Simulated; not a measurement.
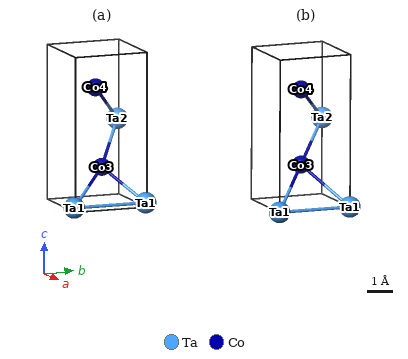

The structure of crystalline TaCo (a generated structure, set up in P1) (coarse preliminary run) before (left) and after (right) a relaxation, at one scale.

The picture is a ball-and-stick view of the cell of the calculation, seen slightly off an axis.

Method: DFT PBE, scalar-relativistic, plane waves, PAW.

The input:
```yaml
crystal:
  lattice:
    - [3.0575566302, -0.0010036296, 0.0029283382]
    - [-0.0010036296, 3.0893818481, -0.0018124239]
    - [0.0058566763, -0.0036248478, 6.3248249004]
  atoms:
    - { symbol: Ta, position: [-0.0213556549, -0.0085721303, 0.0271370174], spin: 0.23 }
    - { symbol: Ta, position: [0.019909957, -0.0308733167, 0.4912136014], spin: 0.23 }
    - { symbol: Co, position: [0.5144612349, 0.5586858339, 0.2337660892], spin: 1.63 }
    - { symbol: Co, position: [0.486984463, 0.480759613, 0.747883292], spin: 1.63 }
basis:
  ecutwfc: 420
kpoints:
  mp_grid: { grid: [8, 8, 4] }
hamiltonian:
  xc: pbe
scf:
  occupations: { method: gaussian, width: 0.2 }
  lower_state_search: "off"
output:
  forces: true
  stress: true
  eigenvalues: true
  populations: true
magnetization:
  spin_polarized: true
relax:
  adjacent_minimum: "off"
  f_tol: 0.025
  max_steps: 60
  cell: { stress_tol: 0.25 }
```

Command:
```bash
dft run input.yaml --threads 1 --pin off --max-ram 2560MiB --backend cpu --events-out ev --progress --plain --runs-dir out
```

### Summarise the run.

The run was cut off at its time limit before the relaxation converged, so the last structure is only a point on the way. The atom that moves furthest relative to the cell is Co3 (0.22 Å roughly along [−1 −3 1]). Largest moves by element: Co 0.22 Å, Ta 0.18 Å. The drawn cell changes as follows: a 3.058 → 3.072 Å (+0.5 %), b 3.089 → 3.041 Å (−1.6 %), c 6.325 → 6.223 Å (−1.6 %), α 90.1° → 89.6°; the volume changes by −2.7 %. Near-neighbour distances that change, for instance: Ta1–Co3 2.346 → 2.656 Å, Ta1–Ta2 3.392 → 3.114 Å, Ta2–Co3 2.894 → 2.645 Å, Ta2–Co3 (another image) 2.872 → 2.651 Å. The space group stays P1 (No. 1). Over 4 geometry steps the energy falls by 111 meV per atom. Largest force component: 2.3 eV/Å at the start, 0.15 eV/Å at the end. Pressure: −2.93 GPa at the start and 1.02 GPa at the end. The run took 9.5 min on 1 thread of Intel(R) Xeon(R) Platinum 8259CL CPU @ 2.50GHz (Skylake/Cascade Lake), on a shared host, peak memory 0.73 GiB.
